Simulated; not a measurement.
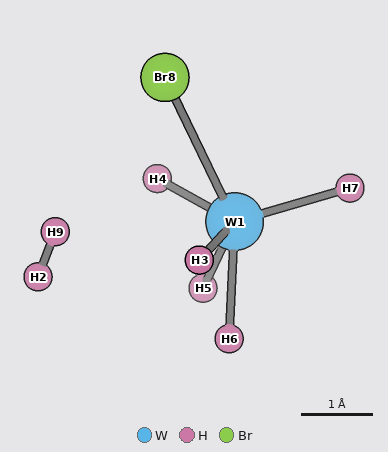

WH$_{7}$Br, before the relaxation. Style: ball-and-stick. Shown at a tilt.

The run was meant to prepare an end point of a later path (reaction) calculation, from a guessed geometry; whether the relaxed structure still is that end point isn't judged here.

These are results of RKS r2SCAN/def2-SVP, not measurements.

Input
```yaml
crystal:
  periodic: [false, false, false]
  atoms:
    - { symbol: W, position_ang: [0.24164, 0.250888, -0.396141] }
    - { symbol: H, position_ang: [0.116104, 0.12094, 2.51261] }
    - { symbol: H, position_ang: [1.430078, -0.600853, 0.397854] }
    - { symbol: H, position_ang: [-0.631232, 1.425941, 0.395743] }
    - { symbol: H, position_ang: [-1.344961, -0.085232, 0.071175] }
    - { symbol: H, position_ang: [-0.075768, -1.339182, 0.070371] }
    - { symbol: H, position_ang: [0.328838, 0.338007, -2.104671] }
    - { symbol: Br, position_ang: [1.962298, 2.002791, 0.26995] }
    - { symbol: H, position_ang: [0.555503, 0.5769, 2.167108] }
basis:
  gaussian: { orbitals: def2-SVP }
hamiltonian:
  xc: r2scan
relax:
  f_tol: 0.03
  max_steps: 50
```

Run as
```bash
dft run input.yaml --threads 2 --pin off --max-ram 3072MiB --backend cpu --events-out ev --progress --plain --runs-dir out
```

Where does the relaxation end?

The energy falls by 154.0 kJ/mol in 16 geometry steps. The largest force component goes from 1.2 to 0.017 eV/Å. The largest move after the best rigid fit is that of H2, 1.57 Å. Largest moves by element: H 1.57 Å, Br 1.23 Å, W 0.78 Å. Some distances before and after: W1–H2 2.914 → 1.802 Å, W1–H9 2.603 → 1.789 Å, H2–H9 0.721 → 0.943 Å, W1–Br8 2.544 → 2.437 Å. New bonds form, among them: W1–H2 (2.91 → 1.80 Å), W1–H9 (2.60 → 1.79 Å). Bond angles that change, for instance: H5–W1–H7 109.5° → 57.9°, H6–W1–H7 109.5° → 58.0°, H3–W1–Br8 75.2° → 104.6°. The run took 42 s on 2 threads of Intel(R) Xeon(R) Platinum 8488C (Sapphire Rapids), with other jobs on the host, peak memory 0.19 GiB.

Final geometry:

```xyz
9

W     0.5830    0.5993    0.2064
H    -0.4702   -0.4820    1.1903
H     1.6006   -0.4070    1.1038
H    -0.4432    1.5989    1.1013
H    -1.0864    0.3702    0.0396
H     0.3761   -1.0734    0.0440
H    -0.0875   -0.0832   -1.1674
Br    2.0917    2.1308   -0.9419
H     0.0185    0.0366    1.8079
```

After the run, drawn alike:

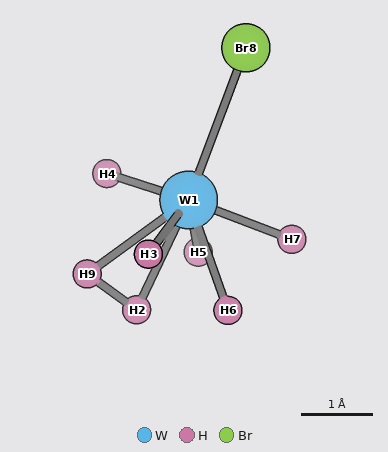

Limits of the set-up: the start holds two separate molecules, 2.3 Å apart at their closest, whose relative position is a soft coordinate and is computed without a dispersion correction.
